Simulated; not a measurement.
# 61P₂O₅–28SrO–11Al₂O₃ (mol %) glass: distribution of bond angles

A 61P₂O₅–28SrO–11Al₂O₃ (mol %) glass at 2.55 g/cm³. 97 atoms were melted at 4000 K with the pair potential of Pedone and co-workers (2006) and cooled to 300 K at 500 K/ps. After that cell and atoms were relaxed with revPBE, which took the density from 2.78 to 2.55 g/cm³.

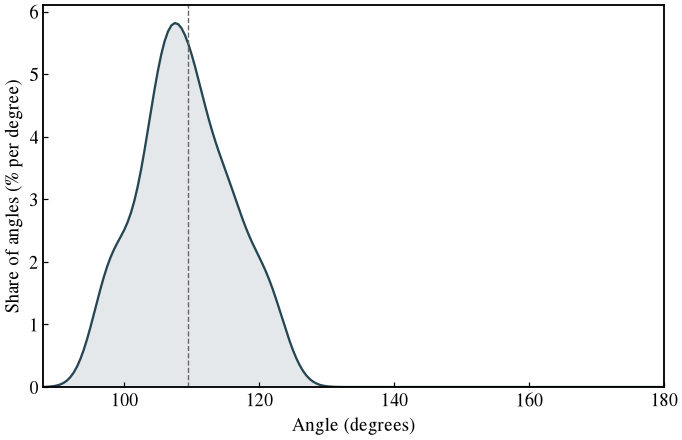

The O–P–O angles average 109.1° with a standard deviation of 6.7°; every P atom has four neighbours, and a regular tetrahedron has 109.5° (dashed). The curve is smoothed by 2.5°.

Values given without a source come from calculations.

The run (cell relaxation, revPBE, Sr5Al4P22O66, 97 atoms, k-mesh 1×1×1, cutoff 420 eV) took 16 min on 4 threads of Arm Neoverse V1, shared host.
